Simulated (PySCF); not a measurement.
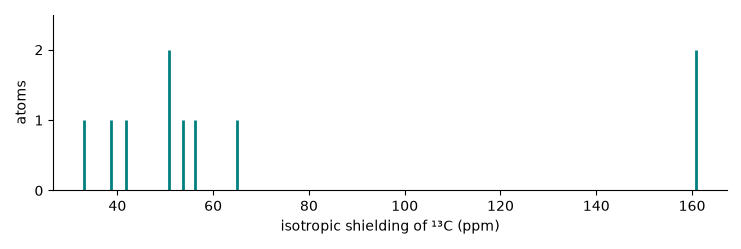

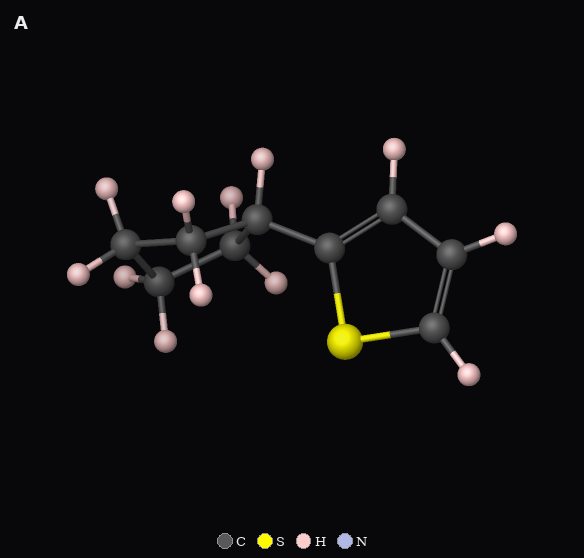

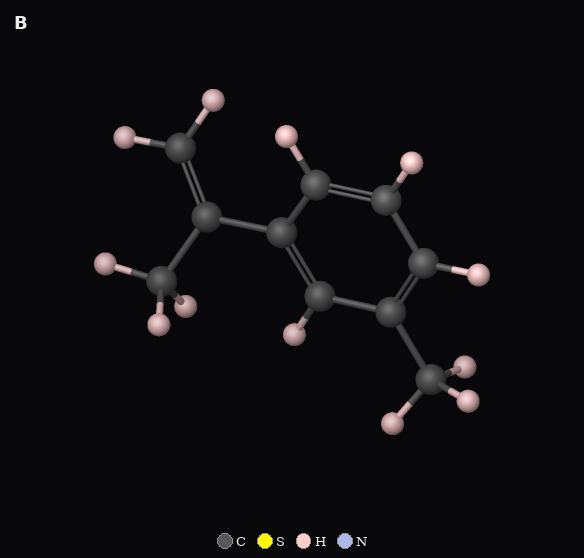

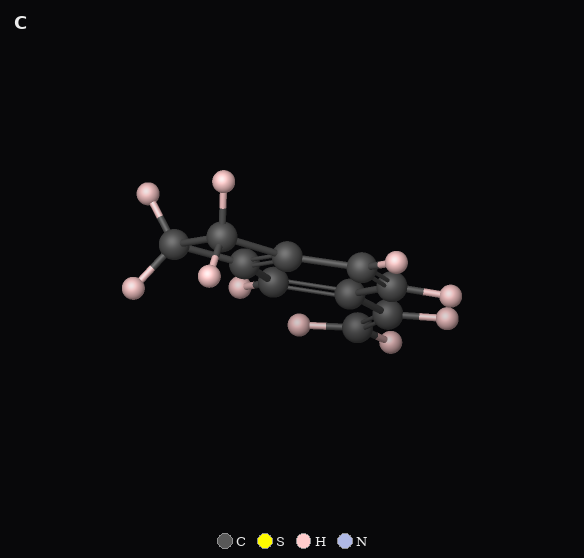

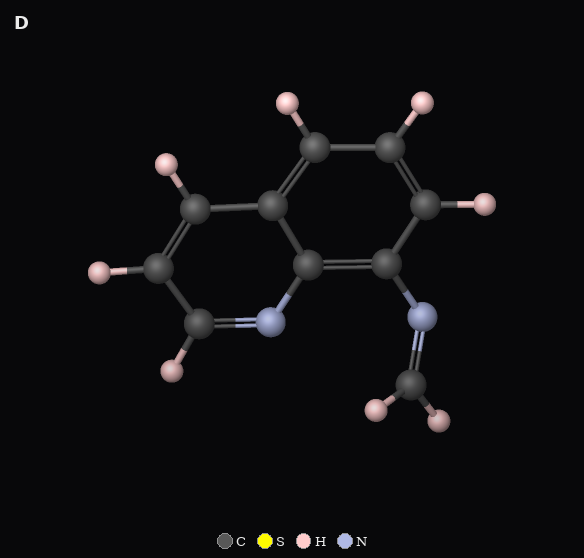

The sticks are computed shieldings of one of the molecules, for one fixed geometry (PBE0-D3(BJ)/def2-SVP) with near-equal lines merged to their mean. Low shielding means a high chemical shift. Method: GIAO PBE0/pcSseg-1 NMR shielding, non-relativistic, gas phase (PySCF 2.14.0).

> Match the spectrum to a structure.

B, `C=C(C)c1cccc(C)c1`. Its 10 C atoms give lines at 33.0, 38.7, 41.9, 50.8 (2 atoms), 53.6, 56.2, 64.9, 160.9 (2 atoms) ppm.

Timing: 4 timed runs behind this (PBE0/pcSseg-1 NMR shielding; inputs of 20 to 22 atoms) took 41 to 77 s of wall time each, on one thread (processor not recorded).
